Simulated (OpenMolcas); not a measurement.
Multiconfigurational calculation: Cm⁴⁺ complex (part 2 of 2)

Continued. System: Cm⁴⁺ with 2 ligands (Br; linear, 2.66 Å), with no charges around it. Method: state-averaged CASSCF, active space 6 electrons in the shell 5f, basis ANO-RCC-VDZP on the metal and ANO-RCC-VDZP on the ligands, DKH2 scalar Hamiltonian, spin-orbit coupling by RASSI with atomic mean-field integrals (OpenMolcas).

## Log (extracts), continued
```
--- RASSI ---
SPIN-FREE ENERGIES:
  (Shifted by EMIN (a.u.) =     -36399.1022659493)

 SF State       Relative EMIN(au)   Rel lowest level(eV)    D:o, cm**(-1)      Abs_M

     1             0.0000000000        0.0000000000              0.0000         0.0
     2             0.0215023115        0.5851077038           4719.2119         1.0
     3             0.0215023115        0.5851077038           4719.2119         1.0
     4             0.0373392657        1.0160531813           8195.0216         2.0
     5             0.0373392657        1.0160531813           8195.0216         2.0
     6             0.0466252009        1.2687363515          10233.0488         3.0
     7             0.0466252009        1.2687363515          10233.0488         3.0
     8             0.1067558722        2.9049752714          23430.2057         1.0
     9             0.1067558722        2.9049752714          23430.2057         1.0
    10             0.1072664906        2.9188699070          23542.2735         0.0
    11             0.1113542797        3.0301043140          24439.4395         5.0
    12             0.1113542797        3.0301043140          24439.4395         5.0
    13             0.1118722716        3.0441995921          24553.1256         4.0
    14             0.1118722716        3.0441995921          24553.1256         4.0
    15             0.1152606054        3.1364008531          25296.7789         6.0
    16             0.1152606054        3.1364008531          25296.7789         6.0
    17             0.1161103273        3.1595229632          25483.2713         3.0
    18             0.1161103273        3.1595229632          25483.2713         3.0
    19             0.1165180637        3.1706180355          25572.7591         2.0
    20             0.1165180637        3.1706180355          25572.7591         2.0
    21             0.1188753110        3.2347620034          26090.1151         2.0
    22             0.1188753110        3.2347620034          26090.1151         2.0
    23             0.1198243162        3.2605857502          26298.3976         1.0
    24             0.1198243162        3.2605857502          26298.3976         1.0
    25             0.1232258373        3.3531458556          27044.9452         7.0
    26             0.1232258373        3.3531458556          27044.9452         7.0
    27             0.1258009197        3.4232174168          27610.1105         0.0
    28             0.1269674668        3.4549607786          27866.1380         0.0
    29             0.1276323241        3.4730524692          28012.0573         2.0
    30             0.1276323241        3.4730524692          28012.0573         2.0
    31             0.1298126026        3.5323808692          28490.5731         1.0
    32             0.1298126026        3.5323808692          28490.5731         1.0
    33             0.1309624529        3.5636698894          28742.9361         8.0
    34             0.1309624529        3.5636698894          28742.9361         8.0
    35             0.1322026227        3.5974166282          29015.1219         3.0
    36             0.1322026227        3.5974166282          29015.1219         3.0
    37             0.1328534292        3.6151259770          29157.9574         0.0
    38             0.1340882002        3.6487258056          29428.9583         1.0
    39             0.1340882002        3.6487258056          29428.9583         1.0
    40             0.1347741043        3.6673902069          29579.4968         4.0
Eigenvalues of complex Hamiltonian:
   -----------------------------------
  (Shifted by EMIN (a.u.) =     -36399.1022659493)

 SO State       Relative EMIN(au)   Rel lowest level(eV)    D:o, cm**(-1)      Omega

     1            -0.0488217636        0.0000000000              0.0000         0.0
     2            -0.0420724821        0.1836573076           1481.2961         1.0
     3            -0.0420724821        0.1836573076           1481.2961         1.0
     4            -0.0313147785        0.4763893346           3842.3391         2.0
     5            -0.0313147785        0.4763893346           3842.3391         2.0
     6            -0.0213322279        0.7480283732           6033.2557         3.0
     7            -0.0213322279        0.7480283732           6033.2557         3.0
     8            -0.0207993037        0.7625299812           6150.2191         0.0
     9            -0.0117049400        1.0100002233           8146.2012         0.0
    10            -0.0110308008        1.0283444854           8294.1576         1.0
    11            -0.0110308008        1.0283444855           8294.1576         1.0
    12            -0.0031292893        1.2433555683          10028.3390         1.0
    13            -0.0031292893        1.2433555685          10028.3390         1.0
    14            -0.0029304180        1.2487671313          10071.9862         2.0
    15            -0.0029304180        1.2487671314          10071.9862         2.0
    16             0.0025268160        1.3972660326          11269.7106         2.0
    17             0.0025268160        1.3972660326          11269.7106         2.0
    18             0.0028630004        1.4064140768          11343.4945         3.0
    19             0.0028630004        1.4064140768          11343.4945         3.0
    20             0.0037975262        1.4318438185          11548.5992         0.0
    21             0.0054615847        1.4771251591          11913.8179         4.0
    22             0.0054615847        1.4771251591          11913.8179         4.0
    23             0.0067893417        1.5132552676          12205.2268         0.0
    24             0.0119201057        1.6528704670          13331.2994         1.0
    25             0.0119201057        1.6528704669          13331.2994         1.0
    26             0.0137259148        1.7020090368          13727.6287         1.0
    27             0.0137259148        1.7020090369          13727.6287         1.0
    28             0.0175292374        1.8055027168          14562.3615         2.0
    29             0.0175292374        1.8055027169          14562.3615         2.0
    30             0.0214267901        1.9115605294          15417.7754         0.0
    31             0.0216209469        1.9168438031          15460.3879         3.0
    32             0.0216209469        1.9168438031          15460.3879         3.0
    33             0.0221268297        1.9306095768          15571.4164         0.0
    34             0.0250059920        2.0089555736          16203.3194         4.0
    35             0.0250059920        2.0089555736          16203.3194         4.0
    36             0.0276763140        2.0816187361          16789.3874         1.0
    37             0.0276763140        2.0816187361          16789.3874         1.0
    38             0.0286348468        2.1077017434          16999.7610         5.0
    39             0.0286348468        2.1077017434          16999.7610         5.0
    40             0.0320910700        2.2017503689          17758.3143         2.0
    41             0.0320910700        2.2017503688          17758.3143         2.0
Weights of the five most important spin-orbit-free states for each spin-orbit state.

 SO State  Total energy (au)           Spin-free states, spin, and weights
 -------------------------------------------------------------------------------------------------------
    1        -0.048822       1 3.0  0.3303    2 3.0  0.1091    3 3.0  0.1091   10 2.0  0.0993    8 2.0  0.0671
    2        -0.042072       1 3.0  0.4320    2 3.0  0.1499    3 3.0  0.0967   10 2.0  0.0932    9 2.0  0.0867
    3        -0.042072       1 3.0  0.4320    3 3.0  0.1499    2 3.0  0.0967   10 2.0  0.0932    8 2.0  0.0867
    4        -0.031315       1 3.0  0.5927    2 3.0  0.1140    3 3.0  0.1140   10 2.0  0.0553    8 2.0  0.0298
    5        -0.031315       1 3.0  0.5927    3 3.0  0.1140    2 3.0  0.1140   10 2.0  0.0553    8 2.0  0.0298
    6        -0.021332       1 3.0  0.7630    2 3.0  0.0502    3 3.0  0.0502    8 2.0  0.0260    9 2.0  0.0260
    7        -0.021332       1 3.0  0.7630    3 3.0  0.0502    2 3.0  0.0502    8 2.0  0.0260    9 2.0  0.0260
    8        -0.020799       5 3.0  0.1279    4 3.0  0.1279    6 3.0  0.1009    7 3.0  0.1009    2 3.0  0.1004
    9        -0.011705       1 3.0  0.3023    6 3.0  0.1382    7 3.0  0.1382    5 3.0  0.0794    4 3.0  0.0794
   10        -0.011031       2 3.0  0.2923    5 3.0  0.1595    4 3.0  0.1595    3 3.0  0.1403    8 2.0  0.0347
   11        -0.011031       3 3.0  0.2923    5 3.0  0.1595    4 3.0  0.1595    2 3.0  0.1403    9 2.0  0.0347
   12        -0.003129       1 3.0  0.3237    4 3.0  0.1617    5 3.0  0.1617    2 3.0  0.0550    3 3.0  0.0455
```

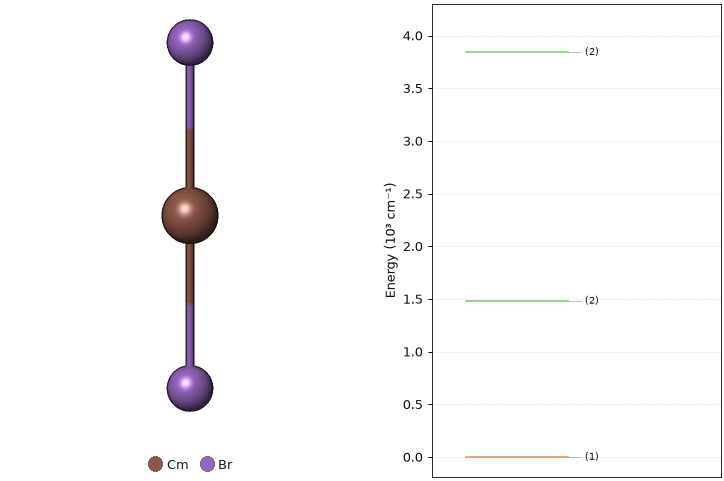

Figure 1. Cm⁴⁺ (5f⁶) with 2 ligands, Br⁻, at 2.66 Å (arrangement: linear, D∞h), and its levels. Labels give the representation in O, Td, D4 or D3 as the site allows (double group for half-integer spin) where it could be assigned and, in brackets, the degeneracy; spin-free states, where drawn, share the zero of the spin-orbit levels. The ground level is non-degenerate, 63 % from states of spin multiplicity 7 (of the 140 states of multiplicity 5, 85 enter the spin-orbit step). The next level lies at 1,480 cm⁻¹. The active orbitals hold 87 to 100 % metal character (Löwdin), and the Mulliken charge of the metal is +1.93.

## Results in brief

- outcome: converged
- energy of the lowest spin-free term: −36399.10227 hartree
- energy of the lowest spin-orbit level: −36399.15109 hartree
- largest spread among components of a term: 0.0 cm⁻¹
- hardware: 1 thread of Arm Neoverse V1, 24 GiB of memory available, shared host
- wall time: 2.1 min
- peak memory: 1 GiB

## Notes

Without dynamic correlation the splittings between terms come out too large, often by 20 to 50 %. To bear in mind: high states of lower spin cut, order of 5f levels may be wrong; covalent bonds, ligand orbitals missing from the active space; distances are set from ionic radii, not optimised; spin-free states above about 43,000 cm⁻¹ are left out of the spin-orbit step.
